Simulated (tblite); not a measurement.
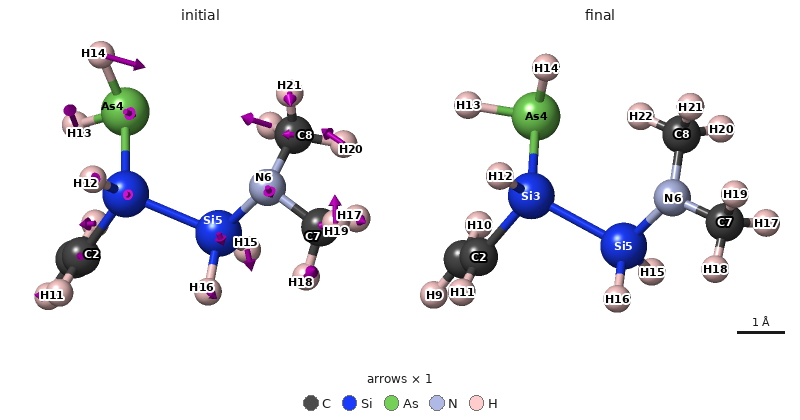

The structure of C4H14AsNSi2 before (left) and after (right) a relaxation, at one scale. The purple arrows give the displacements, at their true length.

A ball-and-stick model, seen at a tilt.

Computed with tblite 0.8.0, GFN2-xTB geometry optimisation, gas phase. 

Q: What changed between the two?

A: The largest move after the best rigid fit is that of an H atom, 1.02 Å. Largest moves by element: H 1.02 Å, As 0.44 Å, N 0.38 Å, Si 0.33 Å, C 0.27 Å. Among the contacts that change: Si–Si 2.214 → 2.324 Å, As–H 1.564 → 1.499 Å, C–H 1.132 → 1.086 Å, N–Si 1.769 → 1.724 Å. Among the angles between lasting bonds that change: H–As–H 105.9° → 89.2°, Si–As–H 108.1° → 91.9°, Si–N–C 105.2° → 120.3°. Among other motions, groups turn about As–Si by about 35°. The energy falls by 1.502 eV in 137 geometry steps.

Time and hardware: the GFN2-xTB geometry optimisation behind this (22 atoms in its input) took 5.1 s of wall time on one thread of Intel Xeon at 2.5 GHz, with a peak memory of 0.18 GiB. The host was shared with other jobs.
